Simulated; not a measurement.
Run report: AlH2ClF2, geometry relaxation

System: AlH2ClF2.
Method: RKS B3LYP-D4/def2-SVPD.

The input holds or restrains some coordinates. It belongs to a series of runs on one base structure; here: pulled along the bonds that form and break, towards end B. Figures and captions count atoms from 1; the log counts them from 0 in places.

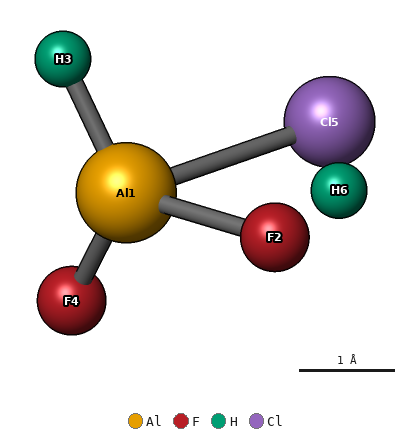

The starting structure (ball-and-stick view, seen at a tilt; atoms are numbered from 1 in the order of the input). Sticks mark near contacts.

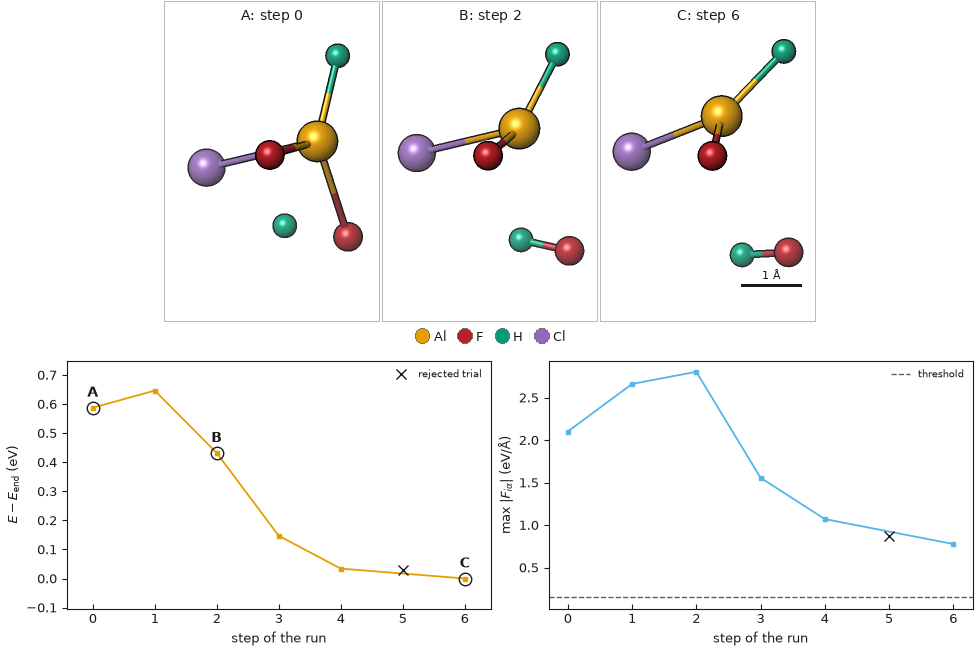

Frames of the restrained relaxation (ball-and-stick view, seen at an oblique angle) above the curves, on which the letters mark them (the first geometry is step 0 here and step 1 in the log).

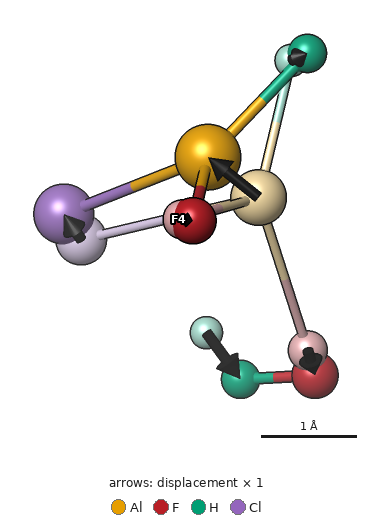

Start (faint) and end (solid) with the displacements as black arrows, at true length (ball-and-stick view, seen at an oblique angle). The two geometries are laid on each other by the best rigid fit. Over 6 geometry steps the energy falls by 0.587 eV. The largest force component goes from 2.1 to 0.78 eV/Å. The line search rejected the trial step at point 5 (counted from 0) and went back. The largest move after the best rigid fit is that of Al1, 0.68 Å. Largest moves by element: Al 0.68 Å, H 0.63 Å, Cl 0.36 Å, F 0.33 Å. Distances before and after: Al1–F2 2.040 → 2.879 Å, Al1–Cl5 2.530 → 2.202 Å, F2–H6 1.209 → 0.928 Å, Al1–F4 1.690 → 1.674 Å. New bonds form: F2–H6 (1.21 → 0.93 Å). Bonds break: Al1–F2 (2.04 → 2.88 Å). Among the angles that change: H3–Al1–Cl5 97.0° → 120.5°, F4–Al1–Cl5 101.2° → 116.1°, H3–Al1–F4 120.0° → 123.1°. (Atoms are counted from 1 in the order of the input.)

These pictures come from the run below.

## Input file
```yaml
crystal:
  periodic: [false, false, false]
  atoms:
    - { symbol: Al, position_ang: [0.0, 0.0, 0.0] }
    - { symbol: F, position_ang: [0.0, 0.0, 2.04] }
    - { symbol: H, position_ang: [1.351, 0.0, -0.78] }
    - { symbol: F, position_ang: [-1.4635, 0.0, -0.845] }
    - { symbol: Cl, position_ang: [0.1058, -2.3986, 0.7978] }
    - { symbol: H, position_ang: [0.053, -1.2022, 1.9224] }
basis:
  gaussian: { orbitals: def2-SVPD }
hamiltonian:
  xc: b3lyp
  dispersion: d4
relax:
  f_tol: 0.15
  max_steps: 25
  restrain:
    - { distance: [0, 4], at: 2.23, k: 30.0 }
    - { distance: [5, 1], at: 0.92, k: 30.0 }
    - { distance: [0, 1], at: 2.89, k: 30.0 }
    - { distance: [5, 4], at: 2.57, k: 30.0 }
```

Command:
```bash
dft run input.yaml --threads 4 --pin off --max-ram 5120MiB --backend cpu --events-out ev --progress --plain --runs-dir out
```

## Output
```
The last accepted step is kept in [file] (removed where the run ends without a failure and the disk answers)
Engine: dft, aarch64-unknown-linux-gnu
Functional definition: B3LYP
  parameter a0 = 0.2
  parameter ax = 0.72
  parameter ac = 0.81
  exchange = (1 - a0 - ax)*slater_x + ax*b88_x + a0*exact_x
  correlation = (1 - ac)*vwn_rpa_c + ac*lyp_c
1012 factors; their error is unknown
mean field evaluation 1: about -24576.7202 eV, gradient 4.9e1 eV
mean field evaluation 2: about -24566.1959 eV, gradient 9.7e1 eV
mean field evaluation 4: about -24580.6399 eV, gradient 3.0e0 eV
mean field evaluation 8: about -24580.7850 eV, gradient 1.3e-1 eV
mean field -24580.78504510 eV, -903.3271889528 hartree, gradient 5.4e-5 eV, S^2 0.000000; 0 other end points of the search recorded, 0 dependent functions left out
the calculation of the forces begins
reference -24580.78530997 eV, -903.3271986867 hartree; 25, 25 occupied and 88, 88 virtual orbitals, 1012 factors
relax step   1: F+E_penalty+E_count = -24580.95001590 eV  Δ(F+E_penalty+E_count) = +0.000e0 eV  max|allowed force component| = 2.101e0 eV/Å  E_restraint = 26.33599328 eV  max|allowed force component, restraints' pulls added| = 2.913e1 eV/Å  Δτ_max = 0.0000 Å  (27 SCF iters, accepted)
  distance Al 0 - Cl 4 = 2.5300 Å
  distance H 5 - F 1 = 1.2091 Å
  distance Al 0 - F 1 = 2.0400 Å
  distance H 5 - Cl 4 = 1.6428 Å
these checks for a lower state are left out or cut short: starts, cluster_reference, orbital_swaps, neighbouring_geometries, increment
1012 factors; their error is unknown
mean field evaluation 16: about -24579.8052 eV, gradient 2.5e1 eV
mean field -24580.72899437 eV, -903.3251291265 hartree, gradient 4.8e-6 eV, S^2 0.000000; 0 other end points of the search recorded, 0 dependent functions left out
the calculation of the forces begins
reference -24580.72926044 eV, -903.3251389045 hartree; 25, 25 occupied and 88, 88 virtual orbitals, 1012 factors
relax step   2: F+E_penalty+E_count = -24580.89090004 eV  Δ(F+E_penalty+E_count) = +5.912e-2 eV  max|allowed force component| = 2.661e0 eV/Å  E_restraint = 11.08879199 eV  max|allowed force component, restraints' pulls added| = 1.827e1 eV/Å  Δτ_max = 0.1972 Å  (36 SCF iters, accepted)
  distance Al 0 - Cl 4 = 2.4484 Å
  distance H 5 - F 1 = 1.0619 Å
  distance Al 0 - F 1 = 2.3189 Å
  distance H 5 - Cl 4 = 1.9824 Å
these checks for a lower state are left out or cut short: starts, cluster_reference, orbital_swaps, neighbouring_geometries, increment
1012 factors; their error is unknown
mean field -24580.94579251 eV, -903.3330963114 hartree, gradient 5.8e-6 eV, S^2 0.000000; 0 other end points of the search recorded, 0 dependent functions left out
the calculation of the forces begins
reference -24580.94606097 eV, -903.3331061771 hartree; 25, 25 occupied and 88, 88 virtual orbitals, 1012 factors
relax step   3: F+E_penalty+E_count = -24581.10585195 eV  Δ(F+E_penalty+E_count) = -2.150e-1 eV  max|allowed force component| = 2.804e0 eV/Å  E_restraint = 2.61922794 eV  max|allowed force component, restraints' pulls added| = 8.325e0 eV/Å  Δτ_max = 0.1947 Å  (37 SCF iters, accepted)
  distance Al 0 - Cl 4 = 2.3379 Å
  distance H 5 - F 1 = 0.9159 Å
  distance Al 0 - F 1 = 2.5953 Å
  distance H 5 - Cl 4 = 2.2941 Å
these checks for a lower state are left out or cut short: starts, cluster_reference, orbital_swaps, neighbouring_geometries, increment
1012 factors; their error is unknown
mean field evaluation 32: about -24580.8868 eV, gradient 1.8e1 eV
mean field -24581.23371701 eV, -903.3436773413 hartree, gradient 6.0e-6 eV, S^2 0.000000; 0 other end points of the search recorded, 0 dependent functions left out
the calculation of the forces begins
reference -24581.23399087 eV, -903.3436874056 hartree; 25, 25 occupied and 88, 88 virtual orbitals, 1012 factors
relax step   4: F+E_penalty+E_count = -24581.39061380 eV  Δ(F+E_penalty+E_count) = -2.848e-1 eV  max|allowed force component| = 1.557e0 eV/Å  E_restraint = 0.08971590 eV  max|allowed force component, restraints' pulls added| = 1.847e0 eV/Å  Δτ_max = 0.1947 Å  (38 SCF iters, accepted)
  distance Al 0 - Cl 4 = 2.2184 Å
  distance H 5 - F 1 = 0.9110 Å
  distance Al 0 - F 1 = 2.8336 Å
  distance H 5 - Cl 4 = 2.5192 Å
these checks for a lower state are left out or cut short: starts, cluster_reference, orbital_swaps, neighbouring_geometries, increment
1012 factors; their error is unknown
mean field -24581.34613169 eV, -903.3478085049 hartree, gradient 5.1e-6 eV, S^2 0.000000; 0 other end points of the search recorded, 0 dependent functions left out
the calculation of the forces begins
reference -24581.34640418 eV, -903.3478185186 hartree; 25, 25 occupied and 88, 88 virtual orbitals, 1012 factors
relax step   5: F+E_penalty+E_count = -24581.50321078 eV  Δ(F+E_penalty+E_count) = -1.126e-1 eV  max|allowed force component| = 1.071e0 eV/Å  E_restraint = 0.01460065 eV  max|allowed force component, restraints' pulls added| = 1.170e0 eV/Å  Δτ_max = 0.1997 Å  (38 SCF iters, accepted)
  distance Al 0 - Cl 4 = 2.2107 Å
  distance H 5 - F 1 = 0.9411 Å
  distance Al 0 - F 1 = 2.8788 Å
  distance H 5 - Cl 4 = 2.5646 Å
these checks for a lower state are left out or cut short: starts, cluster_reference, orbital_swaps, neighbouring_geometries, increment
1012 factors; their error is unknown
mean field -24581.35407226 eV, -903.3481003154 hartree, gradient 5.3e-6 eV, S^2 0.000000; 0 other end points of the search recorded, 0 dependent functions left out
the calculation of the forces begins
reference -24581.35434704 eV, -903.3481104135 hartree; 25, 25 occupied and 88, 88 virtual orbitals, 1012 factors
relax step   6: F+E_penalty+E_count = -24581.50875241 eV  Δ(F+E_penalty+E_count) = -5.542e-3 eV  max|allowed force component| = 8.660e-1 eV/Å  E_restraint = 0.02157038 eV  max|allowed force component, restraints' pulls added| = 1.496e0 eV/Å  Δτ_max = 0.1947 Å  (39 SCF iters, rejected (line search))
  distance Al 0 - Cl 4 = 2.2026 Å
  distance H 5 - F 1 = 0.9460 Å
  distance Al 0 - F 1 = 2.8903 Å
  distance H 5 - Cl 4 = 2.5668 Å
these checks for a lower state are left out or cut short: starts, cluster_reference, orbital_swaps, neighbouring_geometries, increment
1012 factors; their error is unknown
mean field -24581.38117416 eV, -903.3490962918 hartree, gradient 1.2e-5 eV, S^2 0.000000; 0 other end points of the search recorded, 0 dependent functions left out
the calculation of the forces begins
reference -24581.38144749 eV, -903.3491063363 hartree; 25, 25 occupied and 88, 88 virtual orbitals, 1012 factors
relax step   7: F+E_penalty+E_count = -24581.53733763 eV  Δ(F+E_penalty+E_count) = -3.413e-2 eV  max|allowed force component| = 7.770e-1 eV/Å  E_restraint = 0.01417972 eV  max|allowed force component, restraints' pulls added| = 1.126e-1 eV/Å  Δτ_max = 0.0973 Å  (33 SCF iters, accepted)
  distance Al 0 - Cl 4 = 2.2022 Å
  distance H 5 - F 1 = 0.9279 Å
  distance Al 0 - F 1 = 2.8794 Å
  distance H 5 - Cl 4 = 2.5697 Å
1012 factors; their error is unknown
mean field evaluation 64: about -24581.3812 eV, gradient 1.4e-5 eV
mean field -24581.38117416 eV, -903.3490962918 hartree, gradient 1.4e-5 eV, S^2 0.000000; 1 other end points of the search recorded, 0 dependent functions left out
the calculation of the forces begins
reference -24581.38144749 eV, -903.3491063363 hartree; 25, 25 occupied and 88, 88 virtual orbitals, 1012 factors
Total energy: -24581.53761095 eV, -903.3548452380 hartree
Atom 0 at     0.051575    -0.499904    -0.466736 Å, force    -0.106819    -0.708763     0.685659 eV/Å
Atom 1 at     0.001652     0.000353     2.368464 Å, force     0.020571     0.238957    -0.301228 eV/Å
Atom 2 at     1.374990     0.199320    -0.874870 Å, force     0.024340     0.029445    -0.029194 eV/Å
Atom 3 at    -1.460094     0.118154    -0.833829 Å, force     0.096567    -0.049338     0.003109 eV/Å
Atom 4 at     0.081353    -2.498403     0.457920 Å, force    -0.024665     0.777001    -0.362939 eV/Å
Atom 5 at    -0.003175    -0.920321     2.484250 Å, force    -0.009993    -0.287302     0.004593 eV/Å
Dipole moment:     0.292387    -0.102847     0.004520 e Å
```

## Trajectory as extended XYZ (Å, eV, eV/Å), 7 frames, from step=1 to step=7
```
6
Properties=species:S:1:pos:R:3:forces:R:3 step=1 energy=-24580.95002
Al    0.0000    0.0000    0.0000   -0.1886  -2.1012   0.8573
F     0.0000    0.0000    2.0400   -0.0455  -0.4970  -1.6825
H     1.3510    0.0000   -0.7800    0.0282   0.6750   0.2587
F    -1.4635    0.0000   -0.8450    0.3205   0.5372   0.5933
Cl    0.1058   -2.3986    0.7978   -0.1014   1.1334   0.5322
H     0.0530   -1.2022    1.9224   -0.0132   0.2526  -0.5589
6
Properties=species:S:1:pos:R:3:forces:R:3 step=2 energy=-24580.89090
Al    0.0116   -0.1148   -0.1162   -0.4486  -2.6608   0.9106
F     0.0000   -0.0047    2.2000    0.0729  -2.0704  -1.5180
H     1.3619    0.0085   -0.7873    0.6309   0.7844  -0.0733
F    -1.4807    0.0077   -0.8537   -0.0448   0.5688   0.2970
Cl    0.1072   -2.4421    0.6384   -0.1256   1.6529   0.1800
H     0.0463   -1.0555    2.0540   -0.0848   1.7251   0.2037
6
Properties=species:S:1:pos:R:3:forces:R:3 step=3 energy=-24581.10585
Al    0.0144   -0.2431   -0.2457   -0.1981  -2.8042   0.7935
F    -0.0006   -0.0193    2.3399   -0.0750   1.6184  -0.5015
H     1.3788    0.0237   -0.7932    0.8668   0.8640  -0.2090
F    -1.4939    0.0197   -0.8561   -0.5288   0.6091  -0.0103
Cl    0.1072   -2.4590    0.4939   -0.1388   1.5663  -0.0602
H     0.0405   -0.9229    2.1965    0.0739  -1.8537  -0.0126
6
Properties=species:S:1:pos:R:3:forces:R:3 step=4 energy=-24581.39061
Al    0.0170   -0.3945   -0.3680   -0.2824  -1.5157   0.2302
F    -0.0021    0.0249    2.4343   -0.0524   1.3301  -0.3609
H     1.4123    0.0722   -0.7994    0.1733   0.5415  -0.0428
F    -1.5212    0.0545   -0.8561    0.2396   0.2342   0.1518
Cl    0.1025   -2.4780    0.3890   -0.1351   0.9673  -0.0097
H     0.0378   -0.8798    2.3353    0.0570  -1.5574   0.0314
6
Properties=species:S:1:pos:R:3:forces:R:3 step=5 energy=-24581.50321
Al    0.0580   -0.5281   -0.5107   -0.1500  -0.5954   1.0709
F    -0.0442    0.0084    2.3158    0.0688  -0.4703  -0.1272
H     1.3847    0.1900   -0.8712    0.0243  -0.0147  -0.1559
F    -1.4538    0.1562   -0.7444    0.1458  -0.1487  -0.1275
Cl    0.1097   -2.5092    0.4689   -0.0476   0.7822  -0.5167
H    -0.0080   -0.9181    2.4769   -0.0412   0.4469  -0.1436
6
Properties=species:S:1:pos:R:3:forces:R:3 step=6 energy=-24581.50875 accepted=F
Al    0.0315   -0.4801   -0.4286   -0.5027  -0.6127   0.2103
F     0.0895    0.0165    2.4182   -0.1360  -0.7204  -0.3258
H     1.3691    0.2020   -0.8324   -0.0429   0.0746   0.0483
F    -1.4905    0.0862   -0.9224    0.6393  -0.2040   0.2915
Cl    0.0699   -2.5036    0.4405   -0.0775   0.8660  -0.2277
H    -0.0232   -0.9218    2.4598    0.1198   0.5965   0.0034
6
Properties=species:S:1:pos:R:3:forces:R:3 step=7 energy=-24581.53734
Al    0.0516   -0.4999   -0.4667   -0.1068  -0.7088   0.6857
F     0.0017    0.0004    2.3685    0.0206   0.2390  -0.3012
H     1.3750    0.1993   -0.8749    0.0243   0.0294  -0.0292
F    -1.4601    0.1182   -0.8338    0.0966  -0.0493   0.0031
Cl    0.0814   -2.4984    0.4579   -0.0247   0.7770  -0.3629
H    -0.0032   -0.9203    2.4842   -0.0100  -0.2873   0.0046
```

## Results in brief

```tsv
quantity	value
outcome	converged under the restraints of the input
total energy	−24581.5376 eV
mean-field energy	−24581.3814 eV
largest force (length of the vector) at the end, held atoms and coordinates included	0.992 eV/Å
hardware	4 threads of Arm Neoverse V1, 24 GiB of memory available, shared host
wall time	12 s (CPU time 43 s)
peak memory	0.23 GiB
```
